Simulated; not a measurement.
# Geometry relaxation of GeSi2

- system: GeSi2 (C2, 6 atoms in the cell)
- method: DFT PBE, scalar-relativistic, plane waves, PAW

The structure was made by a generator, so it may or may not be a known phase. The run did not end well. Figures and captions count atoms from 1; the log counts them from 0 in places.

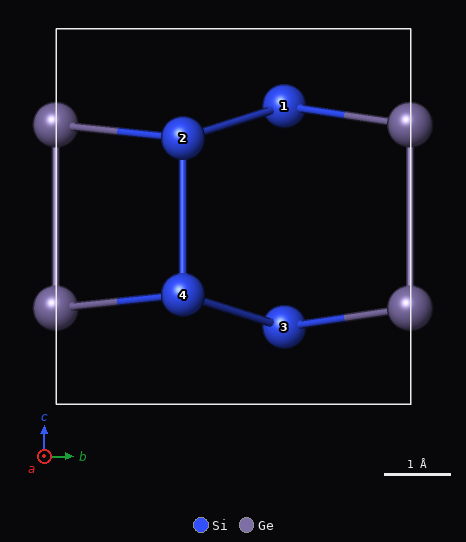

**Figure 1.** The structure as given in the input (ball-and-stick view of the reduced cell, along the a axis; atoms are numbered from 1 in the order of the input).

**The input**
```yaml
crystal:
  lattice:
    - [1.808172603, -5.3729847276, 0.0]
    - [1.808172603, 5.3729847276, 0.0]
    - [-0.0102961635, 0.0, 5.6900039504]
  atoms:
    - { symbol: Si, position: [0.8138519232, 0.1704985813, 0.20559269] }
    - { symbol: Si, position: [0.170170906, 0.8128324808, 0.2913127712] }
    - { symbol: Si, position: [0.8295014187, 0.1861480768, 0.79440731] }
    - { symbol: Si, position: [0.1871675192, 0.829829094, 0.7086872288] }
    - { symbol: Ge, position: [0.4956581838, 0.4972868179, 0.2557133911] }
    - { symbol: Ge, position: [0.5027131821, 0.5043418162, 0.7442866089] }
basis:
  ecutwfc: 420
kpoints:
  mp_grid: { grid: [12, 12, 8] }
hamiltonian:
  xc: pbe
scf:
  occupations: { method: gaussian, width: 0.1 }
output:
  forces: true
  stress: true
  eigenvalues: true
relax:
  adjacent_minimum: "off"
  f_tol: 0.01
  max_steps: 80
  cell: { stress_tol: 0.05 }
```

Run as:
```bash
dft run input.yaml --threads 1 --pin off --max-ram 2560MiB --backend cpu --events-out ev --progress --plain --runs-dir out
```

**The program's output**
```
Engine: dft, x86_64-unknown-linux-gnu
Pseudopotentials: kind: paw
Pseudopotential: Si, paw, valence charge 4, recommended cutoff 420 eV (normal), Si.paw
Pseudopotential: Ge, paw, valence charge 14, recommended cutoff 420 eV (normal), Ge.paw
Functional definition: PBE
  parameter kappa = 0.804
  parameter beta = 0.06672455060314922
  exchange = pbe_x(kappa = kappa, mu = beta*pi^2/3)
  correlation = pbe_c(beta = beta)
Crystal: 6 atoms, lattice volume = 110.560 Å³
Basis set: ecut = 420 eV, 2153 PW (Γ), exchange–correlation on 80×80×80 points (8 copies of the dense FFT grid, shifted against one another)
Bands: 28, of which v1, the nominal top of the filled ones, is band 22 counted from 1 (21 counted from 0)
Symmetry: 2 space group operations
Space group: C2 (ITA 5), of the structure as read, at distance tolerance 4.8e-5 Å
k-points: 320 of 1152 (time reversal used)
Non-local potential: Si, projectors of the file, l = 0: 2, l = 1: 2, l = 2: 2
Non-local potential: Ge, projectors of the file, l = 0: 2, l = 1: 2, l = 2: 3, l = 3: 1
PAW form: soft (Blöchl's): semilocal exchange-correlation on the pseudo side does not see the compensation charge
PAW one-centre angular grid: Si, 110 points (default); XC on 64 Gauss nodes
PAW one-centre angular grid: Ge, 590 points (default); XC on 64 Gauss nodes
Initial density: superposition of atomic densities (neutral atoms: chi_scale 0, normalization atom), corrected by the library's trained network
Initial wavefunctions: pseudopotential atomic-orbital guess
Functional: x = pbe(κ = 0.804, μ = 0.2195149727645171), c = pbe(β = 0.06672455060314922)
SCF iter   1: F=—  HF=-11131.162790 eV  |F-HF|=—  |Δ(HF+E_count)|=         —  Δρ=1.79e-3  dr2=4.81e-3  ethr=1.77e-3  ⟨swp⟩=6.3  Hψ=42284  notcnv=0  defer=2
preconditioner: auto → Kerker (q_TF=auto, 2.340 Å⁻¹)  [metal: Δε(μ)=0.009 eV  Ē_g=7.548 eV  σ=0.100 eV  W_gap=0.05  n_scr=24 (ndim 8)  ℏωp=17.3 eV  f_vac=0.000  D(μ)=2.54/eV (n_scr^D=12)]
SCF iter   2: F=—  HF=-11131.162594 eV  |F-HF|=—  |Δ(HF+E_count)|=   1.95e-4  Δρ=1.24e-3  dr2=2.63e-3  ethr=1.09e-5  ⟨swp⟩=1.7  Hψ=12017  notcnv=0  defer=5
SCF iter   3: F=—  HF=-11131.162728 eV  |F-HF|=—  |Δ(HF+E_count)|=   1.34e-4  Δρ=4.74e-4  dr2=2.06e-4  ethr=5.97e-6  ⟨swp⟩=2.0  Hψ=15612  notcnv=0  defer=5
SCF iter   4: F=—  HF=-11131.162539 eV  |F-HF|=—  |Δ(HF+E_count)|=   1.89e-4  Δρ=2.04e-4  dr2=5.07e-5  ethr=4.69e-7  ⟨swp⟩=2.7  Hψ=14914  notcnv=0  defer=5
SCF iter   5: F=—  HF=-11131.162591 eV  |F-HF|=—  |Δ(HF+E_count)|=   5.23e-5  Δρ=7.01e-5  dr2=7.02e-6  ethr=1.15e-7  ⟨swp⟩=2.0  Hψ=15362  notcnv=0  defer=5
SCF iter   6: F=—  HF=-11131.162594 eV  |F-HF|=—  |Δ(HF+E_count)|=   2.47e-6  Δρ=1.27e-5  dr2=2.78e-7  ethr=1.59e-8  ⟨swp⟩=2.0  Hψ=12319  notcnv=0  defer=5
SCF iter   7: F=-11131.162594 eV  HF=-11131.162594 eV  |F-HF|=2.95e-8  |Δ(HF+E_count)|=   9.29e-8  Δρ=4.95e-6  dr2=3.86e-8  ethr=2.27e-10  ⟨swp⟩=7.6  Hψ=35486  notcnv=0
SCF 1 converged in 7 iterations: F = -11131.162594 eV  dr2 = 3.86e-8
  greatest PAW one-centre occupation: 0.998 electrons in one spin orbital (limit 2), on the Ge atom at site 5 (counted from 0), in its partial waves of l = 2
relax step   1: F+E_penalty+E_count = -11131.16259401 eV  Δ(F+E_penalty+E_count) = +0.000e0 eV  max|allowed force component| = 9.607e-2 eV/Å  Δτ_max = 0.0000 Å  P = +0.169 GPa  Ω = 110.560 Å³  (7 SCF iters, dr2 threshold 1.00e-7 eV, accepted)
Crystal: 6 atoms, lattice volume = 111.281 Å³
Basis set: ecut = 420 eV, 2177 PW (Γ), exchange–correlation on 80×80×80 points (8 copies of the dense FFT grid, shifted against one another)
Initial density: handed on by an earlier stage of this run
Initial wavefunctions: those handed on with the density
iter 1 solved again at ethr=3.35e-6 eV; its pass at ethr=3.10e-3 eV (dr2=1.47e-3 eV) is discarded
SCF iter   1: F=—  HF=-11131.173531 eV  |F-HF|=—  |Δ(HF+E_count)|=         —  Δρ=1.05e-3  dr2=1.59e-3  ethr=3.35e-6  ⟨swp⟩=1.6  Hψ=48845  notcnv=0
preconditioner: auto → Kerker (q_TF=auto, 2.337 Å⁻¹)  [metal: Δε(μ)=0.012 eV  Ē_g=7.537 eV  σ=0.100 eV  W_gap=0.07  n_scr=22 (ndim 8)  ℏωp=17.2 eV  f_vac=0.000  D(μ)=2.48/eV (n_scr^D=12)]
SCF iter   2: F=—  HF=-11131.173356 eV  |F-HF|=—  |Δ(HF+E_count)|=   1.74e-4  Δρ=6.52e-4  dr2=6.22e-4  ethr=3.35e-6  ⟨swp⟩=1.0  Hψ=8962  notcnv=0
SCF iter   3: F=—  HF=-11131.173248 eV  |F-HF|=—  |Δ(HF+E_count)|=   1.08e-4  Δρ=7.72e-5  dr2=9.85e-6  ethr=1.41e-6  ⟨swp⟩=2.0  Hψ=11195  notcnv=0
SCF iter   4: F=—  HF=-11131.173308 eV  |F-HF|=—  |Δ(HF+E_count)|=   5.94e-5  Δρ=2.13e-5  dr2=8.34e-7  ethr=2.24e-8  ⟨swp⟩=2.1  Hψ=12614  notcnv=0
SCF iter   5: F=-11131.173308 eV  HF=-11131.173308 eV  |F-HF|=1.36e-7  |Δ(HF+E_count)|=   1.66e-7  Δρ=8.11e-6  dr2=7.62e-8  ethr=1.36e-9  ⟨swp⟩=5.4  Hψ=36917  notcnv=0
SCF 2 converged in 5 iterations: F = -11131.173308 eV  dr2 = 7.62e-8
  greatest PAW one-centre occupation: 0.998 electrons in one spin orbital (limit 2), on the Ge atom at site 4 (counted from 0), in its partial waves of l = 2
relax step   2: F+E_penalty+E_count = -11131.17330760 eV  Δ(F+E_penalty+E_count) = -1.071e-2 eV  max|allowed force component| = 7.587e-2 eV/Å  Δτ_max = 0.0162 Å  P = -0.031 GPa  Ω = 111.281 Å³  energy of the carried Pulay correction = -1.159e-4 eV  (5 SCF iters, dr2 threshold 6.00e-7 eV, accepted)
Crystal: 6 atoms, lattice volume = 112.589 Å³
Basis set: ecut = 420 eV, 2197 PW (Γ), exchange–correlation on 80×80×80 points (8 copies of the dense FFT grid, shifted against one another)
iter 1 solved again at ethr=9.54e-6 eV; its pass at ethr=3.10e-3 eV (dr2=4.20e-3 eV) is discarded
SCF iter   1: F=—  HF=-11131.182912 eV  |F-HF|=—  |Δ(HF+E_count)|=         —  Δρ=2.03e-3  dr2=4.25e-3  ethr=9.54e-6  ⟨swp⟩=1.5  Hψ=49975  notcnv=0
preconditioner: auto → Kerker (q_TF=auto, 2.333 Å⁻¹)  [metal: Δε(μ)=0.003 eV  Ē_g=7.529 eV  σ=0.100 eV  W_gap=0.02  n_scr=22 (ndim 8)  ℏωp=17.1 eV  f_vac=0.000  D(μ)=2.46/eV (n_scr^D=12)]
SCF iter   2: F=—  HF=-11131.182797 eV  |F-HF|=—  |Δ(HF+E_count)|=   1.15e-4  Δρ=1.24e-3  dr2=1.77e-3  ethr=9.54e-6  ⟨swp⟩=1.0  Hψ=8960  notcnv=0
SCF iter   3: F=—  HF=-11131.182713 eV  |F-HF|=—  |Δ(HF+E_count)|=   8.39e-5  Δρ=1.49e-4  dr2=2.96e-5  ethr=4.02e-6  ⟨swp⟩=2.0  Hψ=11248  notcnv=0
SCF iter   4: F=—  HF=-11131.182761 eV  |F-HF|=—  |Δ(HF+E_count)|=   4.72e-5  Δρ=5.46e-5  dr2=4.69e-6  ethr=6.73e-8  ⟨swp⟩=2.0  Hψ=15225  notcnv=0
SCF iter   5: F=—  HF=-11131.182759 eV  |F-HF|=—  |Δ(HF+E_count)|=   1.28e-6  Δρ=2.62e-5  dr2=1.25e-6  ethr=1.07e-8  ⟨swp⟩=2.1  Hψ=15675  notcnv=0
SCF iter   6: F=-11131.182759 eV  HF=-11131.182759 eV  |F-HF|=5.02e-9  |Δ(HF+E_count)|=   7.47e-9  Δρ=8.34e-6  dr2=1.48e-7  ethr=8.18e-10  ⟨swp⟩=5.5  Hψ=38915  notcnv=0
SCF 3 converged in 6 iterations: F = -11131.182759 eV  dr2 = 1.48e-7
relax step   3: F+E_penalty+E_count = -11131.18275941 eV  Δ(F+E_penalty+E_count) = -9.452e-3 eV  max|allowed force component| = 9.327e-2 eV/Å  Δτ_max = 0.0342 Å  P = -0.169 GPa  Ω = 112.589 Å³  energy of the carried Pulay correction = -3.241e-4 eV  (6 SCF iters, dr2 threshold 3.60e-7 eV, accepted)
Crystal: 6 atoms, lattice volume = 115.009 Å³
Basis set: ecut = 420 eV, 2243 PW (Γ), exchange–correlation on 80×80×80 points (8 copies of the dense FFT grid, shifted against one another)
iter 1 solved again at ethr=6.53e-5 eV; its pass at ethr=3.10e-3 eV (dr2=2.88e-2 eV) is discarded
SCF iter   1: F=—  HF=-11131.220505 eV  |F-HF|=—  |Δ(HF+E_count)|=         —  Δρ=5.20e-3  dr2=2.86e-2  ethr=6.53e-5  ⟨swp⟩=1.0  Hψ=50856  notcnv=0
preconditioner: auto → Kerker (q_TF=auto, 2.325 Å⁻¹)  [metal: Δε(μ)=0.008 eV  Ē_g=7.536 eV  σ=0.100 eV  W_gap=0.04  n_scr=22 (ndim 8)  ℏωp=17.0 eV  f_vac=0.000  D(μ)=2.42/eV (n_scr^D=12)]
SCF iter   2: F=—  HF=-11131.219354 eV  |F-HF|=—  |Δ(HF+E_count)|=   1.15e-3  Δρ=3.07e-3  dr2=1.17e-2  ethr=6.50e-5  ⟨swp⟩=1.0  Hψ=8960  notcnv=0
SCF iter   3: F=—  HF=-11131.218751 eV  |F-HF|=—  |Δ(HF+E_count)|=   6.03e-4  Δρ=4.66e-4  dr2=3.69e-4  ethr=2.66e-5  ⟨swp⟩=2.2  Hψ=12592  notcnv=0
SCF iter   4: F=—  HF=-11131.218611 eV  |F-HF|=—  |Δ(HF+E_count)|=   1.40e-4  Δρ=2.56e-4  dr2=1.32e-4  ethr=8.38e-7  ⟨swp⟩=2.2  Hψ=15074  notcnv=0
SCF iter   5: F=—  HF=-11131.218593 eV  |F-HF|=—  |Δ(HF+E_count)|=   1.82e-5  Δρ=8.72e-5  dr2=2.63e-5  ethr=3.01e-7  ⟨swp⟩=2.1  Hψ=12737  notcnv=0
SCF iter   6: F=—  HF=-11131.218596 eV  |F-HF|=—  |Δ(HF+E_count)|=   2.99e-6  Δρ=2.62e-5  dr2=1.50e-6  ethr=5.98e-8  ⟨swp⟩=2.0  Hψ=11664  notcnv=0
SCF iter   7: F=-11131.218597 eV  HF=-11131.218597 eV  |F-HF|=1.51e-8  |Δ(HF+E_count)|=   7.92e-7  Δρ=6.29e-6  dr2=8.95e-8  ethr=1.24e-9  ⟨swp⟩=5.8  Hψ=37523  notcnv=0
SCF 4 converged in 7 iterations: F = -11131.218597 eV  dr2 = 8.95e-8
relax step   4: F+E_penalty+E_count = -11131.21859686 eV  Δ(F+E_penalty+E_count) = -3.584e-2 eV  max|allowed force component| = 2.196e-1 eV/Å  Δτ_max = 0.1090 Å  P = -0.126 GPa  Ω = 115.009 Å³  energy of the carried Pulay correction = -7.031e-4 eV  (7 SCF iters, dr2 threshold 5.44e-7 eV, accepted)
Crystal: 6 atoms, lattice volume = 116.378 Å³
Basis set: ecut = 420 eV, 2269 PW (Γ), exchange–correlation on 80×80×80 points (8 copies of the dense FFT grid, shifted against one another)
iter 1 solved again at ethr=6.28e-5 eV; its pass at ethr=3.10e-3 eV (dr2=2.76e-2 eV) is discarded
SCF iter   1: F=—  HF=-11131.264830 eV  |F-HF|=—  |Δ(HF+E_count)|=         —  Δρ=5.03e-3  dr2=2.81e-2  ethr=6.28e-5  ⟨swp⟩=1.1  Hψ=50607  notcnv=0
```

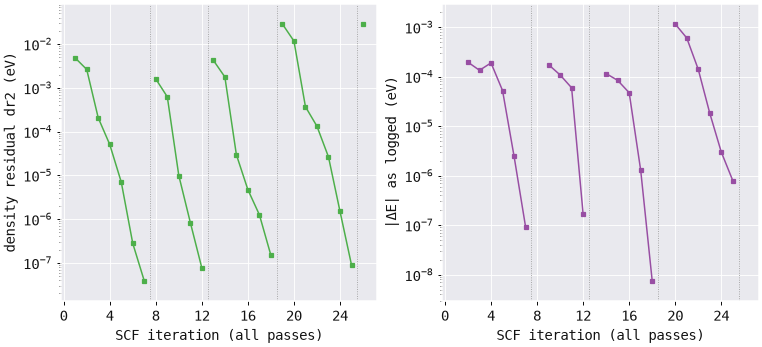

**Figure 2.** Convergence of the self-consistent field: density residual dr2 and size of the energy change against the SCF iteration. Dotted lines part the SCF passes that the log prints in full.

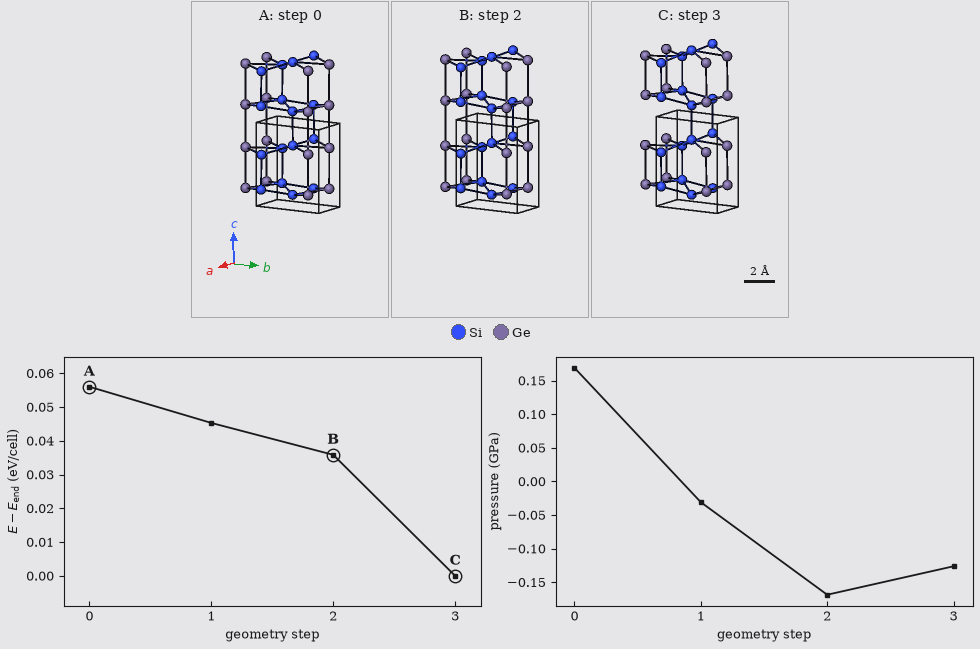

**Figure 3.** Frames of the relaxation (ball-and-stick view of the reduced cell, repeated 2 × 1 × 2, seen slightly off an axis) above the curves, on which the letters mark them (the first geometry is step 0 here and step 1 in the log).

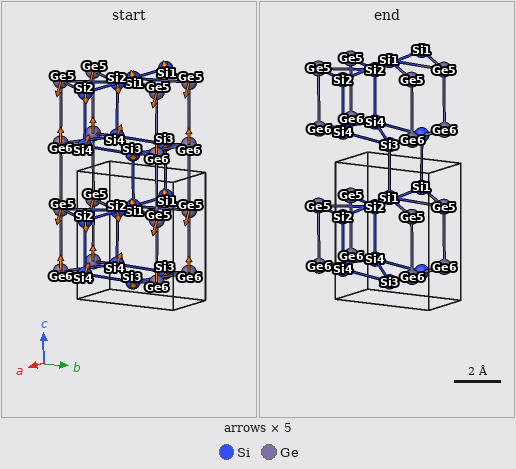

**Figure 4.** Before (left) and after (right) the relaxation, at one scale (ball-and-stick view of the reduced cell, repeated 2 × 1 × 2, seen slightly off an axis). The orange arrows give the displacements (without the part carried along by the change of the cell), magnified 5 times. The run was cut off at its time limit before the relaxation converged, so the last structure is only a point on the way. The largest moves relative to the cell, 0.15 Å, are those of Ge5 and Ge6. By element the largest moves are Ge 0.15 Å, Si 0.12 Å. The volume changes by +4.0 %, with a 3.616 → 3.602 Å (−0.4 %), b 5.669 → 5.541 Å (−2.3 %), c 5.690 → 6.093 Å (+7.1 %), β 89.9° → 90.2°, γ 71.4° → 71.0°. Among the contacts that change: Ge5–Ge6 2.910 → 3.407 Å, Si2–Si4 2.376 → 2.333 Å, Si1–Ge5 2.633 → 2.617 Å, Si1–Si2 2.420 → 2.428 Å. Among the angles that change: Si2–Si1–Ge5 161.3° → 150.8°, Si2–Si1–Si3 100.5° → 107.4°, Si3–Si1–Ge5 95.1° → 102.0°. The space group stays C2 (No. 5). Over 3 geometry steps the energy falls by 56.0 meV per cell of the calculation. The largest force component goes from 0.096 to 0.22 eV/Å. Pressure: 0.17 GPa at the start and −0.13 GPa at the end. (Atoms are counted from 1 in the order of the input.)

```
preconditioner: auto → Kerker (q_TF=auto, 2.320 Å⁻¹)  [metal: Δε(μ)=0.002 eV  Ē_g=7.582 eV  σ=0.100 eV  W_gap=0.01  n_scr=26 (ndim 8)  ℏωp=16.9 eV  f_vac=0.000  D(μ)=2.25/eV (n_scr^D=8)]
Step cancelled. What follows is not a result of the run: it is the report of the last solve that finished, which converged after 7 SCF iterations.
Free energy (F): -11131.218597 eV
Harris-Foulkes:  -11131.218597 eV  (|F-HF|=1.51e-8)
Internal energy: -11131.206576 eV  (E = F + TS)
E sigma→0 (E₀):  -11131.212587 eV
Entropy (-TS):   -0.012021 eV (-2.003 meV/atom)
Fermi energy:    7.864856 eV
--- Per-component energies (eV) ---
  E_band       = -260.128046
  E_kinetic    = 380.183043
  E_local      = -5534.793400  (includes V_loc(G=0)·N_el)
  E_nonlocal   = 936.197690
  E_hartree    = 2450.210411
  E_xc         = -371.269985
  E_vxc        = -315.219124  (∫ρ·V_xc dr)
  E_paw        = -6085.528335  (= ΣΔE_a)
  E_vpaw       = -626.917276  (= ΣTr[D̂ρ^β])
  E_aug_tail   = 0.001515  (compensation charges beyond the density's cutoff)
  E_ewald      = -2906.207515
  E_smearing   = -0.012021  (= −TS)
  E_closure    = -0.000000  (closes the sum)
  Σ components = -11131.218597   (vs F -11131.218597, Δ=0.00e0)
--- Forces (eV/Å), atoms counted from 1 ---
  atom   1  Si     0.01299335     0.02682271    -0.07636469
  atom   2  Si    -0.01700191    -0.14019715    -0.21960330
  atom   3  Si    -0.01299335     0.02682271     0.07636469
  atom   4  Si     0.01700191    -0.14019715     0.21960330
  atom   5  Ge    -0.02267986     0.11334481     0.15567228
  atom   6  Ge     0.02267986     0.11334481    -0.15567228
  max |Σ_I F_I| component: 5.93e-5 eV/Å
--- Stress (GPa, compression-positive) ---
       -0.828311      -0.000000       0.004832
       -0.000000      -0.075027      -0.000000
        0.004832      -0.000000       0.450128
  P = ⅓ Tr σ = -0.1511 GPa (-1.511 kbar)
--- Band table (eV; the first three rows and the last of 320) ---
  k-point 0: bands = ["-16.5620", "-16.5132", "-16.5017", "-16.4992", "-16.4962", "-16.4897", "-16.4868", "-16.4675", "-16.4558", "-16.4383", "-4.5364", "-1.9888", "-0.1836", "0.2946", "2.7235", "3.0124", "3.6443", "5.9779", "6.1432", "6.6676", "7.6364", "8.5124", "9.3291", "9.5845", "10.0266", "11.2002", "11.6748", "11.9941"]
  k-point 1: bands = ["-16.5604", "-16.5126", "-16.5016", "-16.4987", "-16.4963", "-16.4896", "-16.4869", "-16.4681", "-16.4563", "-16.4398", "-4.4845", "-2.2167", "0.0240", "0.3698", "2.5402", "3.1542", "3.4516", "6.1885", "6.3549", "6.7104", "7.6562", "8.4312", "9.3527", "9.5056", "9.9308", "10.6717", "11.4246", "11.7309"]
  k-point 2: bands = ["-16.5564", "-16.5113", "-16.5014", "-16.4975", "-16.4964", "-16.4893", "-16.4872", "-16.4695", "-16.4576", "-16.4437", "-4.3321", "-2.6808", "0.3403", "0.6702", "2.1526", "2.9452", "3.6382", "6.4060", "6.8356", "6.9346", "7.6721", "8.2709", "9.1387", "9.3225", "9.7581", "10.5222", "11.0996", "11.2142"]
  k-point 319: bands = ["-16.5498", "-16.5092", "-16.5011", "-16.4965", "-16.4958", "-16.4887", "-16.4875", "-16.4718", "-16.4595", "-16.4495", "-2.9456", "-2.6290", "-2.2334", "-1.4551", "4.6135", "4.6858", "6.1663", "6.3969", "6.6784", "7.0196", "7.3331", "8.2867", "8.3259", "8.8951", "11.0562", "11.1046", "11.3490", "11.6424"]
End of that report.
Error: SIGTERM received: cancelled by the caller after 1 completed SCF iterations
```

**Trajectory as extended XYZ (Å, eV, eV/Å), 4 frames, from step=1 to step=4**
```
6
Lattice="1.8082 -5.3730 0.0000 1.8082 5.3730 0.0000 -0.0103 0.0000 5.6900" Properties=species:S:1:pos:R:3:forces:R:3 step=1 energy=-11131.16259 pressure_GPa=0.17
Si    1.7778   -3.4567    1.1698   -0.0139  -0.0285   0.0961
Si    1.7744    3.4530    1.6576    0.0192   0.0309   0.0867
Si    1.8283   -3.4567    4.5202    0.0139  -0.0285  -0.0961
Si    1.8316    3.4530    4.0324   -0.0192   0.0309  -0.0867
Ge    1.7928    0.0088    1.4550    0.0089  -0.0024   0.0020
Ge    1.8133    0.0088    4.2350   -0.0089  -0.0024  -0.0020
6
Lattice="1.8122 -5.3323 0.0006 1.8122 5.3323 0.0006 -0.0086 0.0000 5.7581" Properties=species:S:1:pos:R:3:forces:R:3 step=2 energy=-11131.17331 pressure_GPa=-0.03
Si    1.7854   -3.4307    1.1771   -0.0053   0.0103  -0.0232
Si    1.7832    3.4270    1.6937    0.0107  -0.0184   0.0759
Si    1.8304   -3.4307    4.5821    0.0053   0.0103   0.0232
Si    1.8326    3.4270    4.0655   -0.0107  -0.0184  -0.0759
Ge    1.8017    0.0087    1.4787    0.0085   0.0081   0.0264
Ge    1.8141    0.0087    4.2805   -0.0085   0.0081  -0.0264
6
Lattice="1.8150 -5.2794 0.0020 1.8150 5.2794 0.0020 -0.0040 0.0000 5.8749" Properties=species:S:1:pos:R:3:forces:R:3 step=3 energy=-11131.18276 pressure_GPa=-0.17
Si    1.8017   -3.3924    1.1796    0.0029   0.0352  -0.0933
Si    1.8010    3.3847    1.7607    0.0014  -0.0628  -0.0018
Si    1.8242   -3.3924    4.6993   -0.0029   0.0352   0.0933
Si    1.8250    3.3847    4.1182   -0.0014  -0.0628   0.0018
Ge    1.8209    0.0127    1.5361    0.0013   0.0276   0.0839
Ge    1.8050    0.0127    4.3428   -0.0013   0.0276  -0.0839
6
Lattice="1.8008 -5.2407 0.0041 1.8008 5.2407 0.0041 0.0028 0.0000 6.0932" Properties=species:S:1:pos:R:3:forces:R:3 step=4 energy=-11131.21860 pressure_GPa=-0.13
Si    1.8104   -3.3639    1.1770    0.0130   0.0268  -0.0764
Si    1.8119    3.3392    1.8845   -0.0170  -0.1402  -0.2196
Si    1.7940   -3.3639    4.9245   -0.0130   0.0268   0.0764
Si    1.7925    3.3392    4.2170    0.0170  -0.1402   0.2196
Ge    1.8339    0.0296    1.7072   -0.0227   0.1133   0.1557
Ge    1.7705    0.0296    4.3942    0.0227   0.1133  -0.1557
```

**What the run reported**

```tsv
quantity	value
outcome	stopped at the time limit
space group (tolerance 0.01 Å)	C2 (5)
final cell	a = 5.541 Å, b = 5.541 Å, c = 6.093 Å, α = 89.95°, β = 89.95°, γ = 142.07°
hardware	1 thread of Intel Xeon (Granite Rapids), 128 GiB of memory available, shared host
wall time	3.2 min
peak memory	1 GiB
```

The run was cut off by its time limit, so the output is incomplete.
